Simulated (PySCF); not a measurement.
## SiAsNH6: single-point calculation

System: SiAsNH6, SMILES N[AsH][SiH3].
Method: B3LYP/def2-TZVPP, RKS, dispersion D4 (PySCF 2.14.0).

The geometry was optimised with PBE0-D4/def2-TZVP.

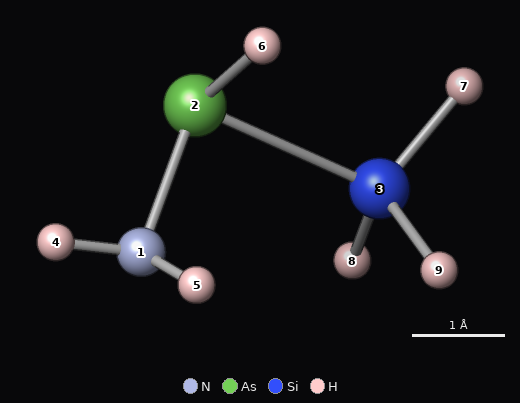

Figure 1. The structure (ball-and-stick view, seen at a tilt; atoms are numbered from 1 in the order of the input). Bond lengths as drawn: As–H 1.54 Å, As–N 1.86 Å, As–Si 2.36 Å, H–N 1.01 Å and H–Si 1.48 to 1.49 Å.

## Input file (run.py)
```python
# N[AsH][SiH3]
from pyscf import gto, dft

molecule = gto.Mole()
molecule.atom = 'input.xyz'
molecule.max_memory = 1860
molecule.basis = 'def2-tzvpp'
molecule.verbose = 3
molecule.spin = 0
molecule.build()

mf = dft.RKS(molecule)
mf.xc = 'b3lyp'
mf.grids.level = 5
mf.disp = 'd4'
mf.conv_tol = 1e-10
mf.kernel()
if not mf.converged:
    mf = mf.newton().run(mf.mo_coeff, mf.mo_occ)

energy = mf.e_tot
print(f'total energy: {energy:.8f} hartree')
```

## File input.xyz
```
9
AsH6NSi
N     -1.091734     0.731438    -1.142325
As     0.743012     0.443144    -0.983289
Si     0.554247    -1.076565     0.818595
H     -1.290510     1.314207    -1.944481
H     -1.517400     1.147855    -0.325159
H      1.153362     1.587282    -0.041870
H      1.882822    -1.214391     1.473631
H      0.120974    -2.399350     0.301303
H     -0.438737    -0.599278     1.820002
```

Hardware: 1 thread of Intel Xeon @ 2.70GHz, 189 GiB of memory available, shared host.

Command:
```bash
OMP_NUM_THREADS=1 python run.py
```

## The program's output
```
converged SCF energy = -2583.83968326538
total energy: -2583.83968327 hartree
```

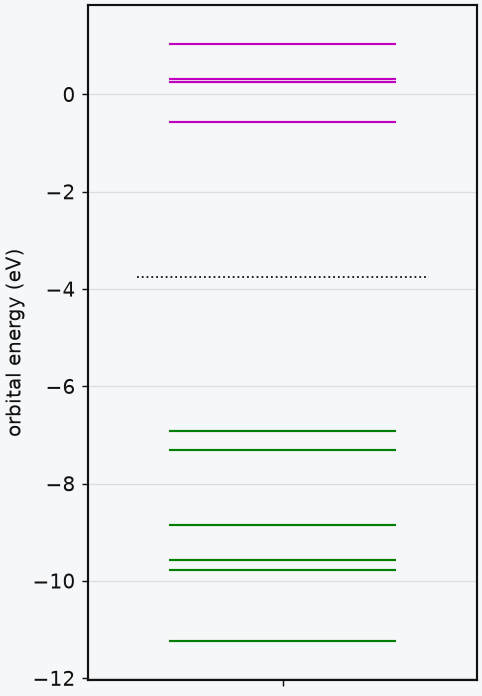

Figure 2. Orbital energies near the frontier; the dotted line parts filled from empty levels, and levels within 0.02 eV of each other stand side by side. Highest filled −6.92 eV, lowest empty −0.57 eV, 6.35 eV apart.

## Summary

```json
{"quantity": "outcome", "value": "converged"}
{"quantity": "total energy", "value": "−2583.839683 hartree"}
{"quantity": "dispersion energy", "value": "−0.011139 hartree"}
{"quantity": "basis functions", "value": "205"}
{"quantity": "HOMO", "value": "−6.92 eV"}
{"quantity": "LUMO", "value": "−0.57 eV"}
{"quantity": "dipole moment", "value": "1.27 D"}
{"quantity": "wall time", "value": "2.3 min"}
{"quantity": "peak memory", "value": "0.71 GiB"}
```
